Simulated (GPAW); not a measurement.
# GaPt₃: crystal density minus free atoms

GaPt₃, cubic, space group Pm3̄m (No. 221); a = 3.943 Å. The map shows the electron density less that of free, spherical, neutral atoms set at the same places, in a plane through a Pt atom and its nearest neighbour. It comes from a PBE density from GPAW (a 450 eV cutoff and 6 × 6 × 6 k-points). The geometry is the one relaxed with PBE. Red marks more electrons than in the free atoms, blue fewer; grey discs hide the 0.65 Å about each nucleus in or near the plane.

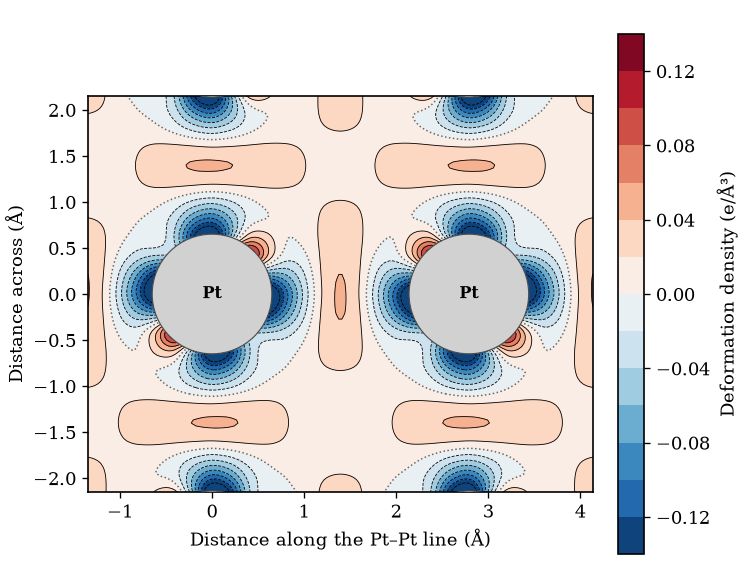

The two atoms are 2.79 Å apart, and the deformation density between them is highest about halfway, at 0.050 e/Å³. There is no strong ridge between the nuclei, as is usual for metals, whose bonding electrons are spread over the whole crystal. Counted over the region closer to an atom than to any other, the charges are Pt −0.01 e and Ga +0.04 e (positive where electrons were lost). In the whole cell, more than half an ångström from the nuclei, the deformation density runs from −0.261 to 0.188 e/Å³. The structure is taken as given: this run doesn't tell whether it is the form that the compound takes at room conditions.

Unless a measurement is named, the values are calculated.

Run time: 14 s on 4 MPI ranks of Arm Neoverse N1, shared host (GPAW, SCF and density, PBE, GaPt3, 4 atoms, k-mesh 6×6×6, cutoff 450 eV).
